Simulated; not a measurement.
# The potential step between two gates: honeycomb GaP bilayer, AB

Two oppositely charged gates put a neutral stack in a displacement field D. The voltage between them is D/ε₀ times an electrical distance, shorter than the real one because the stack screens.

Set-up. Plane waves with PAW datasets (the program's set soft_2), PBE-D3(BJ); isolated slab, charged sheets 5 Å from the outer atoms behind model barriers, atoms held. Voltages count from the uncharged case.

| run | D/ε₀ (V/nm) | step in an electron's potential, upper less lower gate (eV) |
| --- | --- | --- |
| run 1 | −1.810 | −1.422 |
| run 2 | 0.000 | 0.000 |
| run 3 | 0.905 | 0.713 |
| run 4 | 1.810 | 1.427 |
| run 5 | 2.714 | 2.141 |
| run 6 | 3.619 | ? |

**Question.** What value belongs in the row marked “?”, and how far can the other rows tell?

A least-squares line through the 5 rows shown has slope 0.7876 and intercept 0.0017; no row lies more than 0.002 eV off it. The size of the slope, 0.788 nm, is the electrical distance; the sheets are 1.396 nm apart, and screening reaches beyond the outer atoms. At 3.619 it gives 0.7876 × 3.619 + 0.0017 = 2.852 eV, beyond the rows fitted. Rounding and scatter of the rows alone allow about ±0.002 eV there.

The run itself gives 2.857 eV: a miss of +0.005 eV, or 0.2 % of the value. Screening stays linear to within 1 % over this range.

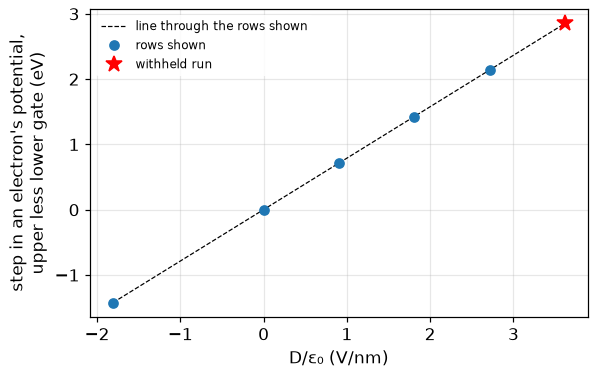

The fit and the withheld run.

Caveats: The gates are model sheets, not atoms.

Wall times in the study that this comes from, which may hold more runs than are used here (PBE-D3(BJ), GaP, 4 atoms, cutoff 420 eV), all on 4 threads of Intel Xeon 6975P-C (Granite Rapids), shared host:

| run | k-mesh | runs | wall time |
| --- | --- | --- | --- |
| cell relaxation | 12×12×1 | 1 | 22 s |
| SCF, bands and DOS | 42×42×1 | 3 | 34 to 41 s each |
| SCF and bands | 42×42×1 | 3 | 37 to 39 s each |
